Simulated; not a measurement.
The crystal is InS (GaSe type monolayer).

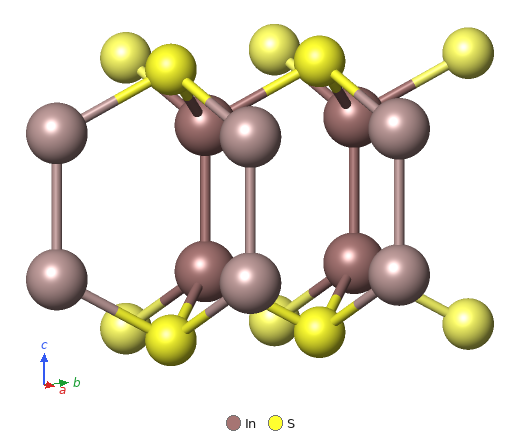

The structure (indium brown, sulfur yellow). 1×2×1 cells are drawn. Some periodic images of atoms are drawn too.

The cell holds 4 atoms: 2 In and 2 S. Its edges and angles: a = 3.875 Å, b = 3.875 Å, c = 33.600 Å, α = 90.0°, β = 90.0°, γ = 120.0°. Vacuum lies along c.

```
In S
1.0
     3.87469    0.00000    0.00000
    -1.93734    3.35558    0.00000
     0.00000    0.00000   33.60000
In S
2 2
Direct
  0.33333 0.66667 0.54165
  0.33333 0.66667 0.45835
  0.66667 0.33333 0.57719
  0.66667 0.33333 0.42281
```

The structure was relaxed with PBE-D3(BJ). At the settings of the band run the largest force is still 0.07 eV/Å. The runs that relaxed it are not among those shown.

Gaps computed with an electronic-structure code without a self-energy: PBE 1.85 eV, PBE+SOC 1.85 eV and HSE06 2.73 eV.

Estimate the G0W0@PBE gap with 6×6×1 mesh, 404 empty bands, screening to 55 eV, PAW set soft_1 files.

About 3.18 eV: on its mesh the run moves the gap from 1.86 eV by +1.33 eV. Among the scalar-relativistic levels given, HSE06 is nearest (−0.45 eV). Bands and cutoff are finite, so the gap is not at the basis limit. The miss can reach some tenths of an eV and take either sign; the mesh is an error of its own. The mesh in the plane is coarse for a sheet; gap and any exciton binding can still move on denser ones. The many-body steps are scalar-relativistic: spin-orbit coupling is not in them.

Measured cost of this study's runs, whether or not they are used above (InS, 4 atoms, cutoff 420 eV), all on 8 threads of Intel Xeon Platinum 8581C at 2.10GHz (Emerald Rapids), shared host:

| run | level | k-mesh | empty bands | screening cutoff | frequencies | wall time |
| --- | --- | --- | --- | --- | --- | --- |
| SCF and bands | PBE | 6×6×1 | – | – | – | 2.2 s |
| G0W0 | PBE | 6×6×1 | 404 | 55 eV | contour deformation | 68 s |
| SCF and bands | HSE06 | 3×3×1 | – | – | – | 15 s |
| SCF and bands | PBE, spin-orbit | 6×6×1 | – | – | – | 6.1 s |

[Paths, hosts, dates, memory and timing lines, banners, echoed tables and standing remarks are left out of the program output.]

[Logs are printed without paths, hosts, clocks, repeated set-up lines and the standing remarks that a program may print on its own settings, such as how far it seeks lower states.]

[Runs of the session that timed out or met a known fault of the program may be left out.]

[Cells called generated may have been cut or substituted from an entry of the Crystallography Open Database or the Materials Project.]

[Hosts, paths, dates, database ids (printed as entryN), source tags and the programs' standing remarks are cut or masked in the printed files.]
